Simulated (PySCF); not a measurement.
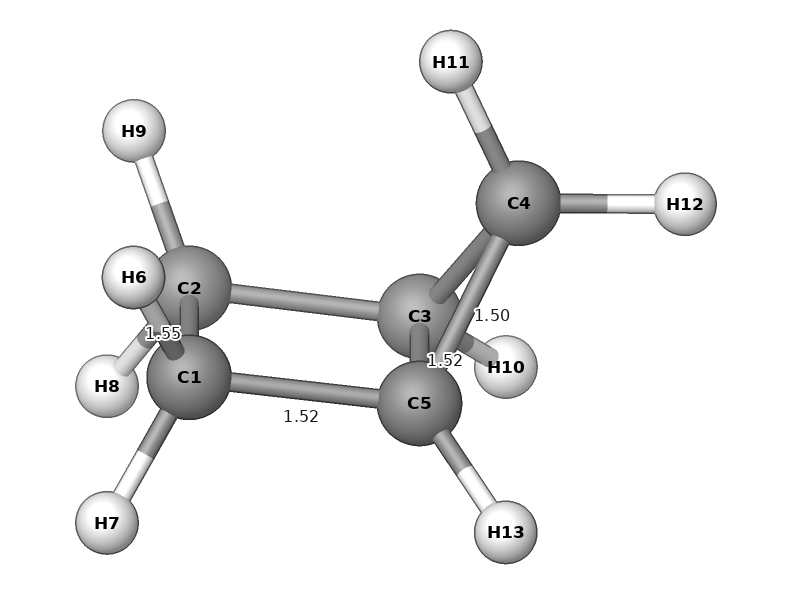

The numbers beside the sticks are distances in Å. Sticks don't show bond order. The computed structure is the end point of a PBE0-D3(BJ)/def2-SVP optimisation. No frequency run is at hand to confirm it as a minimum.

Which of the marked bonds are single, double, triple or aromatic?

C1–C2 single; C1–C5 single; C3–C5 single; C4–C5 single.

Write the SMILES.

C1C[C@H]2C[C@@H]12

Time and hardware: the PBE0-D3(BJ)/def2-SVP geometry optimisation behind this (13 atoms in its input) needed 40 s of wall time on one thread (processor not recorded).
